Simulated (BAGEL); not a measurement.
# CH5B2O (SMILES [BH]OBC) at UHF/3-21G (density fitting with qzvpp-jkfit)

What is the vertical doublet–quartet gap of CH5B2O at UHF/3-21G (density fitting with qzvpp-jkfit)? 

The results are computed with BAGEL 1.2.2.

2 further runs of the same task are left out: 2 set aside as unsound or not needed.

## 1. The structure to begin with

CH5B2O has 9 atoms, charge 0, and is taken as a doublet. As SMILES, `[BH]OBC`. The shape is that of a GFN2-xTB optimisation. This is one conformer, not always the lowest.

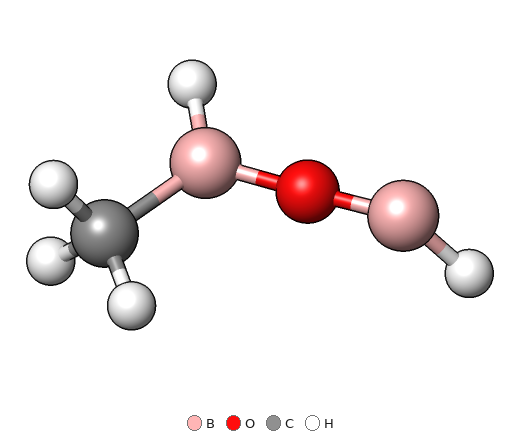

Viewed from a chosen angle; boron pink, oxygen red, carbon grey, hydrogen white.

## 2. The energy at UHF/3-21G (density fitting with qzvpp-jkfit)

Contents of hf.json:

```json
{ "bagel": [

{
  "title": "molecule",
  "basis": "3-21g",
  "df_basis": "qzvpp-jkfit",
  "angstrom": true,
  "geometry": [
    { "atom": "B", "xyz": [       0.361570,       1.310740,      -1.896460 ] },
    { "atom": "O", "xyz": [       0.385700,       0.838350,      -0.730760 ] },
    { "atom": "B", "xyz": [       0.471340,       0.259520,       0.457080 ] },
    { "atom": "C", "xyz": [      -0.368490,      -1.066960,       0.756510 ] },
    { "atom": "H", "xyz": [      -0.322560,       2.128050,      -2.369380 ] },
    { "atom": "H", "xyz": [       1.192130,       0.737860,       1.259620 ] },
    { "atom": "H", "xyz": [       0.288820,      -1.914520,       0.946810 ] },
    { "atom": "H", "xyz": [      -1.022780,      -1.338110,      -0.069440 ] },
    { "atom": "H", "xyz": [      -0.985730,      -0.954940,       1.646020 ] }
  ]
},

{
  "title": "uhf",
  "nopen": 1
},

{
  "title": "print",
  "file": "orbitals.molden",
  "orbitals": true
}

]}
```

The run is started by

```bash
$ BAGEL_NUM_THREADS=1 BAGEL hf.json > hf.out
```

Standard output:

```text
* using 1 threads per process

  ===============================================================
  ===============================================================

  *** Geometry ***

  { "atom" : "B", "xyz" : [      0.683268,      2.476940,     -3.583790 ] },
  { "atom" : "O", "xyz" : [      0.728867,      1.584252,     -1.380936 ] },
  { "atom" : "B", "xyz" : [      0.890704,      0.490422,      0.863756 ] },
  { "atom" : "C", "xyz" : [     -0.696345,     -2.016262,      1.429597 ] },
  { "atom" : "H", "xyz" : [     -0.609550,      4.021432,     -4.477479 ] },
  { "atom" : "H", "xyz" : [      2.252799,      1.394353,      2.380337 ] },
  { "atom" : "H", "xyz" : [      0.545791,     -3.617918,      1.789212 ] },
  { "atom" : "H", "xyz" : [     -1.932774,     -2.528661,     -0.131223 ] },
  { "atom" : "H", "xyz" : [     -1.862760,     -1.804575,      3.110527 ] },

  Number of auxiliary basis functions:      392

  Since a DF basis is specified, we compute 2- and 3-index integrals:
    o Being stored without compression. Storage requirement is 0.007 GB

  Number of basis functions:       46
  Number of electrons      :       29

    * METHOD: MOLECULE                             0.09

  *** Open-shell HF ***

  === Nuclear Repulsion ===
    94.5903238622

      * DIIS with orbital gradients will be used.

  === UHF iteration (3-21g) ===
      0       -164.00059532          0.05216107           0.03
      1       -164.09193932          0.02874995           0.03
      2       -164.11101822          0.01798031           0.03
      3       -164.12043361          0.00171918           0.03
      4       -164.12096438          0.00072942           0.03
      5       -164.12106271          0.00023319           0.03
      6       -164.12109371          0.00004025           0.03
      7       -164.12109639          0.00001506           0.03
      8       -164.12109714          0.00000602           0.03
      9       -164.12109729          0.00000328           0.03
     10       -164.12109733          0.00000184           0.03
     11       -164.12109734          0.00000115           0.03
     12       -164.12109734          0.00000060           0.03
     13       -164.12109734          0.00000027           0.03
     14       -164.12109734          0.00000014           0.03
     15       -164.12109734          0.00000007           0.03
     16       -164.12109734          0.00000004           0.03
     17       -164.12109734          0.00000002           0.03
     18       -164.12109734          0.00000001           0.03
    * SCF iteration converged.

    * S^2 (UHF) is 0.7531

    * Permanent dipole moment:
           (    0.153691,     0.148799,    -0.327294) a.u.

    * METHOD: UHF                                  0.59

    * METHOD: PRINT                                0.00

  ===============================================================
```

It took 0.84 s on 1 thread of Arm Neoverse V2, shared host.

## 3. The quartet

Contents of calc.json:

```json
{ "bagel": [

{
  "title": "molecule",
  "basis": "3-21g",
  "df_basis": "qzvpp-jkfit",
  "angstrom": true,
  "geometry": [
    { "atom": "B", "xyz": [       0.361570,       1.310740,      -1.896460 ] },
    { "atom": "O", "xyz": [       0.385700,       0.838350,      -0.730760 ] },
    { "atom": "B", "xyz": [       0.471340,       0.259520,       0.457080 ] },
    { "atom": "C", "xyz": [      -0.368490,      -1.066960,       0.756510 ] },
    { "atom": "H", "xyz": [      -0.322560,       2.128050,      -2.369380 ] },
    { "atom": "H", "xyz": [       1.192130,       0.737860,       1.259620 ] },
    { "atom": "H", "xyz": [       0.288820,      -1.914520,       0.946810 ] },
    { "atom": "H", "xyz": [      -1.022780,      -1.338110,      -0.069440 ] },
    { "atom": "H", "xyz": [      -0.985730,      -0.954940,       1.646020 ] }
  ]
},

{ "title": "uhf", "nopen": 3 },

{ "title": "print", "file": "orbitals.molden", "orbitals": true }

]}
```

The run is started by

```bash
$ BAGEL_NUM_THREADS=1 BAGEL calc.json > calc.out
```

Standard output:

```text
* using 1 threads per process

  ===============================================================
  ===============================================================

  *** Geometry ***

  { "atom" : "B", "xyz" : [      0.683268,      2.476940,     -3.583790 ] },
  { "atom" : "O", "xyz" : [      0.728867,      1.584252,     -1.380936 ] },
  { "atom" : "B", "xyz" : [      0.890704,      0.490422,      0.863756 ] },
  { "atom" : "C", "xyz" : [     -0.696345,     -2.016262,      1.429597 ] },
  { "atom" : "H", "xyz" : [     -0.609550,      4.021432,     -4.477479 ] },
  { "atom" : "H", "xyz" : [      2.252799,      1.394353,      2.380337 ] },
  { "atom" : "H", "xyz" : [      0.545791,     -3.617918,      1.789212 ] },
  { "atom" : "H", "xyz" : [     -1.932774,     -2.528661,     -0.131223 ] },
  { "atom" : "H", "xyz" : [     -1.862760,     -1.804575,      3.110527 ] },

  Number of auxiliary basis functions:      392

  Since a DF basis is specified, we compute 2- and 3-index integrals:
    o Being stored without compression. Storage requirement is 0.007 GB

  Number of basis functions:       46
  Number of electrons      :       29

    * METHOD: MOLECULE                             0.09

  *** Open-shell HF ***

  === Nuclear Repulsion ===
    94.5903238622

      * DIIS with orbital gradients will be used.

  === UHF iteration (3-21g) ===
      0       -163.75396065          0.04842449           0.03
      1       -163.83888632          0.02862561           0.03
      2       -163.85786017          0.01889375           0.03
      3       -163.86873860          0.00173343           0.03
      4       -163.86943294          0.00063973           0.03
      5       -163.86952695          0.00030690           0.03
      6       -163.86957934          0.00014385           0.03
      7       -163.86959095          0.00011165           0.03
      8       -163.86960153          0.00007520           0.03
      9       -163.86960541          0.00004991           0.03
     10       -163.86960741          0.00002538           0.03
     11       -163.86960779          0.00001083           0.03
     12       -163.86960786          0.00000569           0.03
     13       -163.86960787          0.00000359           0.03
     14       -163.86960788          0.00000234           0.03
     15       -163.86960789          0.00000173           0.03
     16       -163.86960789          0.00000109           0.03
     17       -163.86960789          0.00000077           0.03
     18       -163.86960789          0.00000053           0.03
     19       -163.86960789          0.00000032           0.03
     20       -163.86960789          0.00000020           0.03
     21       -163.86960789          0.00000012           0.03
     22       -163.86960789          0.00000009           0.03
     23       -163.86960789          0.00000005           0.03
     24       -163.86960789          0.00000003           0.03
     25       -163.86960789          0.00000003           0.03
     26       -163.86960789          0.00000002           0.03
     27       -163.86960789          0.00000001           0.03
     28       -163.86960789          0.00000001           0.03
    * SCF iteration converged.

    * S^2 (UHF) is 3.7623

    * Permanent dipole moment:
           (    0.404143,     0.739260,    -0.727302) a.u.

    * METHOD: UHF                                  0.87

    * METHOD: PRINT                                0.00

  ===============================================================
```

Wall time 1.1 s (1 thread of Arm Neoverse V2, shared host).

## 4. Results

Level: UHF/3-21G (density fitting with qzvpp-jkfit).

| quantity | value |
| --- | --- |
| doublet: total energy | -164.12110 Eh |
| doublet: dipole moment | 0.99 D |
| doublet: ⟨S²⟩ | 0.753 |
| quartet: total energy | -163.86961 Eh |
| quartet: dipole moment | 2.83 D |
| quartet: ⟨S²⟩ | 3.762 |
| vertical energy of the quartet above the doublet | 6.843 eV |

In words: At this shape the quartet lies 6.84 eV (158 kcal/mol) above the doublet.
